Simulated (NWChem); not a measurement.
# Energy and gradient calculation of SnNH3F2 (part 1 of 2)

SnNH3F2, SMILES [NH2][SnH]([F])[F], computed with HF/STO-3G, RHF (NWChem 7.3.0).

The geometry comes from this level: PBE0-D4/def2-TZVP.

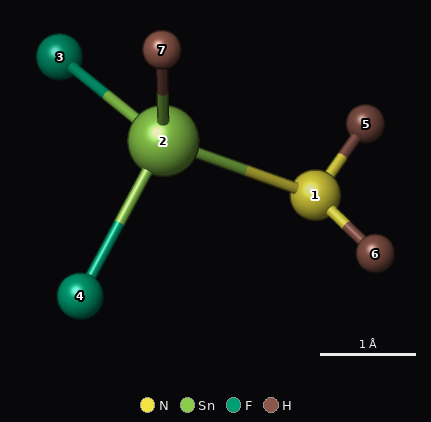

Fig. 1: The structure as given in the input (ball-and-stick view, seen at a tilt; atoms are numbered from 1 in the order of the input). Sticks mark near contacts. Bond lengths as drawn: F–Sn 1.91 Å, H–N 1.01 Å, H–Sn 1.70 Å and N–Sn 1.99 Å.

Input:
```
start mol
title "F2H3NSn"
memory total 2200 mb
geometry noautosym nocenter noautoz
  load format xyz mol.xyz
end
basis spherical bse
  * library STO-3G
end
scf
  thresh 1e-08
  maxiter 80
  print medium
end
task scf gradient
```

File mol.xyz:
```
7
F2H3NSn
N     -0.867100     0.938700     0.041400
Sn     0.471600    -0.530400    -0.019800
F      0.874500    -0.869100     1.812600
F     -0.517600    -2.031300    -0.655200
H     -0.544100     1.794100     0.472900
H     -1.303800     1.155100    -0.844400
H      1.948000    -0.525100    -0.853200
```

Command:
```bash
nwchem mol.nw > mol.out
```

Log:
```
Northwest Computational Chemistry Package (NWChem) 7.3.0
             --------------------------------------------------------

           Job information
           ---------------

    nwchem branch   = 7.3.0
    use scalapack   = T
    input           = mol.nw
    prefix          = mol.
    data base       = ./mol.db
    status          = startup
    nproc           =        1

           Memory information
           ------------------

    heap     =     72089596 doubles =      550.0 Mbytes
    stack    =     72089601 doubles =      550.0 Mbytes
    global   =    144179200 doubles =     1100.0 Mbytes (distinct from heap & stack)
    total    =    288358397 doubles =     2200.0 Mbytes
    verify   = yes
    hardfail = no

           Directory information
           ---------------------

  0 permanent = .
  0 scratch   = .

                                NWChem Input Module
                                -------------------

                                      F2H3NSn
                                      -------

 Scaling coordinates for geometry "geometry" by  1.889725989
 (inverse scale =  0.529177249)

                             Geometry "geometry" -> ""
                             -------------------------

 Output coordinates in angstroms (scale by  1.889725989 to convert to a.u.)

  No.       Tag          Charge          X              Y              Z
 ---- ---------------- ---------- -------------- -------------- --------------
    1 N                    7.0000    -0.86710000     0.93870000     0.04140000
    2 Sn                  50.0000     0.47160000    -0.53040000    -0.01980000
    3 F                    9.0000     0.87450000    -0.86910000     1.81260000
    4 F                    9.0000    -0.51760000    -2.03130000    -0.65520000
    5 H                    1.0000    -0.54410000     1.79410000     0.47290000
    6 H                    1.0000    -1.30380000     1.15510000    -0.84440000
    7 H                    1.0000     1.94800000    -0.52510000    -0.85320000

      Atomic Mass
      -----------

      N                 14.003070
      Sn               117.901800
      F                 18.998400
      H                  1.007825

 Effective nuclear repulsion energy (a.u.)     432.3710960950

            Nuclear Dipole moment (a.u.)
            ----------------------------
        X                 Y               Z
 ---------------- ---------------- ----------------
    39.3488193972   -82.4460992654    16.0469861772

            XYZ format geometry
            -------------------
     7
 geometry
 N                    -0.86710000     0.93870000     0.04140000
 Sn                    0.47160000    -0.53040000    -0.01980000
 F                     0.87450000    -0.86910000     1.81260000
 F                    -0.51760000    -2.03130000    -0.65520000
 H                    -0.54410000     1.79410000     0.47290000
 H                    -1.30380000     1.15510000    -0.84440000
 H                     1.94800000    -0.52510000    -0.85320000

 ==============================================================================
                                internuclear distances
 ------------------------------------------------------------------------------
       center one      |      center two      | atomic units |  angstroms
 ------------------------------------------------------------------------------
    2 Sn               |   1 N                |     3.75771  |     1.98850
    3 F                |   2 Sn               |     3.60276  |     1.90650
    4 F                |   2 Sn               |     3.60287  |     1.90655
    5 H                |   1 N                |     1.91062  |     1.01105
    6 H                |   1 N                |     1.91057  |     1.01103
    7 H                |   2 Sn               |     3.20382  |     1.69539
 ------------------------------------------------------------------------------
                         number of included internuclear distances:          6
 ==============================================================================

 ==============================================================================
                                 internuclear angles
 ------------------------------------------------------------------------------
        center 1       |       center 2       |       center 3       |  degrees
 ------------------------------------------------------------------------------
    2 Sn               |   1 N                |   5 H                |   115.03
    2 Sn               |   1 N                |   6 H                |   114.96
    5 H                |   1 N                |   6 H                |   109.32
    1 N                |   2 Sn               |   3 F                |   104.12
    1 N                |   2 Sn               |   4 F                |   104.04
    1 N                |   2 Sn               |   7 H                |   126.80
    3 F                |   2 Sn               |   4 F                |   106.86
    3 F                |   2 Sn               |   7 H                |   106.80
    4 F                |   2 Sn               |   7 H                |   106.89
 ------------------------------------------------------------------------------
                            number of included internuclear angles:          9
 ==============================================================================

 Summary of "ao basis" -> "" (spherical)
 ------------------------------------------------------------------------------
       Tag                 Description            Shells   Functions and Types
 ---------------- ------------------------------  ------  ---------------------
 *                           STO-3G                   on all atoms

                      Basis "ao basis" -> "ao basis" (spherical)
                      -----
  [basis functions not shown]

 Summary of "ao basis" -> "ao basis" (spherical)
 ------------------------------------------------------------------------------
       Tag                 Description            Shells   Functions and Types
 ---------------- ------------------------------  ------  ---------------------
 N                           STO-3G                  3        5   2s1p
 Sn                          STO-3G                 11       27   5s4p2d
 F                           STO-3G                  3        5   2s1p
 H                           STO-3G                  1        1   1s

                                 NWChem SCF Module
                                 -----------------

                                      F2H3NSn

  ao basis        = "ao basis"
  functions       =    45
  atoms           =     7
  closed shells   =    39
  open shells     =     0
  charge          =   0.00
  wavefunction    = RHF
  input vectors   = atomic
  output vectors  = ./mol.movecs
  use symmetry    = F
  symmetry adapt  = F

 Summary of "ao basis" -> "ao basis" (spherical)
 ------------------------------------------------------------------------------
       Tag                 Description            Shells   Functions and Types
 ---------------- ------------------------------  ------  ---------------------
 N                           STO-3G                  3        5   2s1p
 Sn                          STO-3G                 11       27   5s4p2d
 F                           STO-3G                  3        5   2s1p
 H                           STO-3G                  1        1   1s

 Forming initial guess at       0.0s

      Superposition of Atomic Density Guess
      -------------------------------------

 Sum of atomic energies:       -6214.21146145

      Non-variational initial energy
      ------------------------------

 Total energy =   -6214.047057
 1-e energy   =   -9470.118398
 2-e energy   =    2823.700245
 HOMO         =      -0.159670
 LUMO         =       0.245877

 Starting SCF solution at       0.2s

 ----------------------------------------------
         Quadratically convergent ROHF

 Convergence threshold     :          1.000E-08
 Maximum no. of iterations :           80
 Final Fock-matrix accuracy:          1.000E-10
 ----------------------------------------------

              iter       energy          gnorm     gmax       time
             ----- ------------------- --------- --------- --------
                 1    -6214.7547103124  8.71D-01  4.44D-01      0.4
                 2    -6214.8664052640  1.81D-01  8.33D-02      0.6
                 3    -6214.8718827092  8.97D-03  4.11D-03      1.1
                 4    -6214.8718952644  3.22D-05  1.84D-05      2.0
                 5    -6214.8718952647  4.58D-09  3.57D-09      3.5

       Final RHF  results
       ------------------

         Total SCF energy =  -6214.871895264654
      One-electron energy =  -9463.262999759860
      Two-electron energy =   2816.020008400219
 Nuclear repulsion energy =    432.371096094986

        Time for solution =      3.3s

             Final eigenvalues
             -----------------

              1
    1 *********
    2 -153.5765
    3 -145.4064
    4 -145.4064
    5 -145.4059
    6  -29.6513
    7  -26.6341
    8  -26.6341
    9  -26.6328
   10  -25.7634
   11  -25.7631
   12  -18.2368
   13  -18.2365
   14  -18.2356
   15  -18.2352
   16  -18.2347
   17  -15.2356
   18   -4.8587
   19   -3.6127
   20   -3.6125
   21   -3.6080
   22   -1.3765
   23   -1.3712
   24   -1.0593
   25   -0.9365
   26   -0.9335
   27   -0.9328
   28   -0.9304
   29   -0.9231
   30   -0.5728
   31   -0.5480
   32   -0.4763
   33   -0.4291
   34   -0.4117
   35   -0.3883
   36   -0.3772
   37   -0.3598
   38   -0.3521
   39   -0.3066
   40    0.3495
   41    0.4076
   42    0.4106
   43    0.5282
   44    0.7212
   45    0.7587

                       ROHF Final Molecular Orbital Analysis
                       -------------------------------------

 Vector   22  Occ=2.000000D+00  E=-1.376504D+00
              MO Center=  1.7D-01, -1.4D+00,  5.1D-01, r^2= 2.5D+00
   Bfn.  Coefficient  Atom+Function         Bfn.  Coefficient  Atom+Function
  ----- ------------  ---------------      ----- ------------  ---------------
    39      0.699410  4 F  s                 34      0.673392  3 F  s
    38     -0.183210  4 F  s                 33     -0.176442  3 F  s

 Vector   23  Occ=2.000000D+00  E=-1.371169D+00
              MO Center=  2.2D-01, -1.4D+00,  5.9D-01, r^2= 2.6D+00
   Bfn.  Coefficient  Atom+Function         Bfn.  Coefficient  Atom+Function
  ----- ------------  ---------------      ----- ------------  ---------------
    34      0.711653  3 F  s                 39     -0.686118  4 F  s
    33     -0.185163  3 F  s                 38      0.178472  4 F  s

 Vector   24  Occ=2.000000D+00  E=-1.059318D+00
              MO Center= -6.8D-01,  9.1D-01, -5.4D-02, r^2= 1.1D+00
   Bfn.  Coefficient  Atom+Function         Bfn.  Coefficient  Atom+Function
  ----- ------------  ---------------      ----- ------------  ---------------
     2      0.737058  1 N  s                 28     -0.262429  2 Sn d -2
     1     -0.214668  1 N  s                 43      0.173064  5 H  s
    44      0.173065  6 H  s                 30     -0.154867  2 Sn d  0

 Vector   25  Occ=2.000000D+00  E=-9.364751D-01
              MO Center=  4.9D-01, -5.3D-01, -2.7D-02, r^2= 3.6D-01
   Bfn.  Coefficient  Atom+Function         Bfn.  Coefficient  Atom+Function
  ----- ------------  ---------------      ----- ------------  ---------------
    31      0.816892  2 Sn d  1              32      0.590817  2 Sn d  2
    26     -0.306806  2 Sn d  1              27     -0.221918  2 Sn d  2
    30     -0.180216  2 Sn d  0
```

Timing: the NWChem run behind this (7 atoms in its input) took 5.4 s (wall time) on one thread of Intel Xeon 6975P-C (Granite Rapids). The host was shared with other jobs, which can slow a run.
